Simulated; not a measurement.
```
Si O F
1.0
     4.43482    0.00000    0.00000
     0.00000    2.67474    0.00000
     0.00000    0.00000   17.60719
Si O F
2 2 1
Direct
  0.16798 0.25000 0.34686
  0.66798 0.75000 0.22718
  0.39202 0.75000 0.30448
  0.89202 0.25000 0.26955
  0.33465 0.41667 0.42700
```

Not relaxed (largest force 1.5 eV/Å); PAW files of the earlier set (soft_1); the program warned that a starting moment wasn't kept; spin-polarised, but the moments vanished.

Method: DFT PBE+D3(BJ), scalar-relativistic, plane waves, PAW.

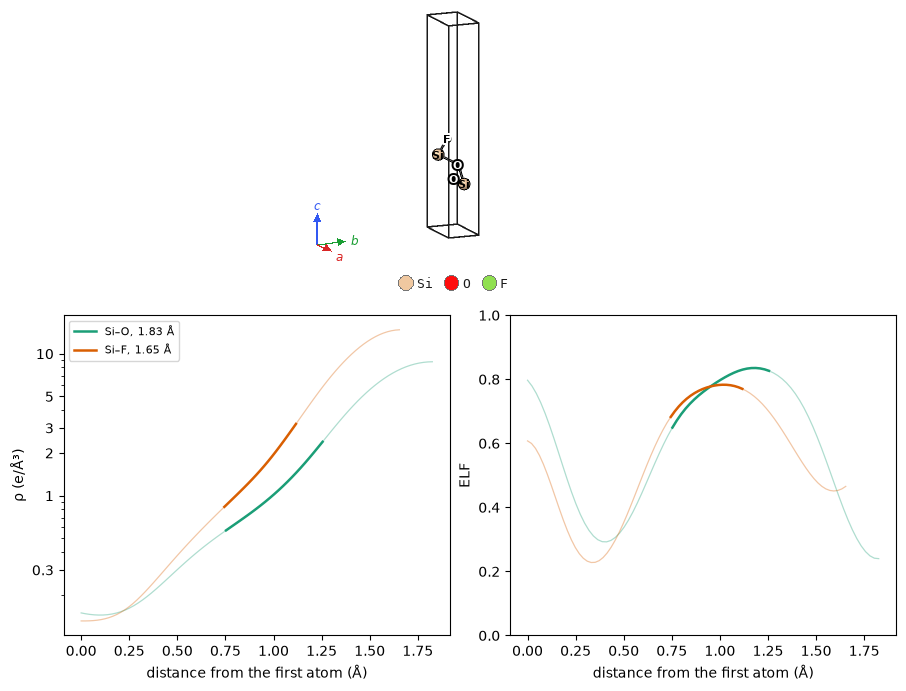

Si2O2F (slab). Valence charge density (pseudo) and ELF along straight lines between neighbouring atoms. Thin, pale parts lie inside the atomic spheres. The structure is drawn too.

The density is the valence pseudo-density of a PAW calculation; it isn't the true density close to the nuclei.

### What can be read from the curves?

Si–O (1.83 Å): ρ is about 0.81 e/Å³ halfway; the ELF peaks at about 0.85 between the atoms.
Si–F (1.65 Å): ρ is about 1.1 e/Å³ halfway; the ELF peaks at about 0.80 between the atoms.

Run time: the PBE+D3(BJ) relaxation behind this (5 atoms in its input) took 2.5 min of wall time on one thread of Arm Neoverse V2, with a peak memory of 0.51 GiB. The host was shared, so the time is rough. The program was a development build.
